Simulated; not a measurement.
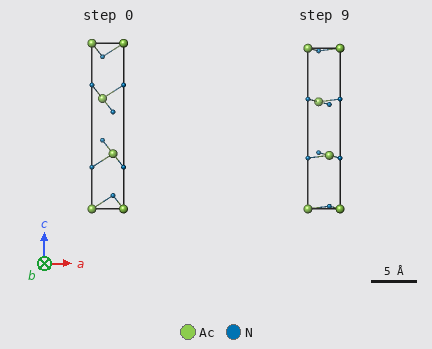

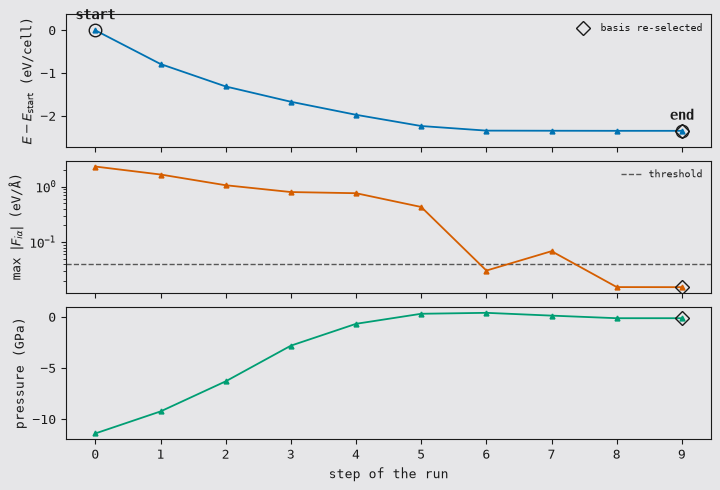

First and last geometry of a relaxation of solid AcN₂ (built on the CdCl2 type) (coarse preliminary run), with the history of the run. The picture is a ball-and-stick view of the conventional cell (3 times the calculation's cell), seen along the b axis. Lengths and directions refer to the drawn axes.

Method: DFT PBEsol, scalar-relativistic, plane waves, PAW. Set-up: plane-wave cutoff 600 eV; k-point mesh 6 × 6 × 6; occupations gaussian; smearing width 0.05 eV; no spin polarisation; cell relaxed at fixed volume; force threshold 0.04 eV/Å; at most 40 steps.

### Read the history and describe the run.

It converged. The largest moves relative to the cell, 1.16 Å, are those of N atoms. Ac stays in place. The drawn cell changes at constant volume: a = b 4.098 → 4.161 Å (+1.5 %), c 18.586 → 18.031 Å (−3.0 %). Among the contacts that change: Ac–N 2.808 → 2.421 Å. Among the angles between lasting bonds that change: N–Ac–N 86.3° → 61.5°, N–Ac–N 93.7° → 118.5°, Ac–N–Ac 93.7° → 118.5°. The space group stays R-3m (No. 166). Over 8 accepted moves (9 points after the start) the energy falls by 2.346 eV per cell of the calculation. The largest force component goes from 2.3 to 0.015 eV/Å. Pressure: −11.39 GPa at the start and −0.12 GPa at the end. The SCF was repeated once at an unchanged geometry on a basis and grid sized afresh for the cell, which shifted the energy by less than 0.05 meV per cell of the calculation at most. The run took of the order of 4 core-minutes on a shared host.

| step | E − E(0), meV/atom | largest force component, eV/Å | pressure, GPa | note |
| --- | --- | --- | --- | --- |
| 0 | 0.00 | 2.2977 | -11.39 |  |
| 1 | -262.18 | 1.6518 | -9.23 |  |
| 2 | -436.76 | 1.0588 | -6.29 |  |
| 3 | -555.70 | 0.7982 | -2.80 |  |
| 4 | -657.20 | 0.7608 | -0.67 |  |
| 5 | -744.54 | 0.4297 | 0.31 |  |
| 6 | -780.35 | 0.0308 | 0.41 |  |
| 7 | -781.29 | 0.0688 | 0.13 |  |
| 8 | -781.93 | 0.0155 | -0.12 |  |
| 9 | -781.93 | 0.0155 | -0.12 | same geometry, new basis |
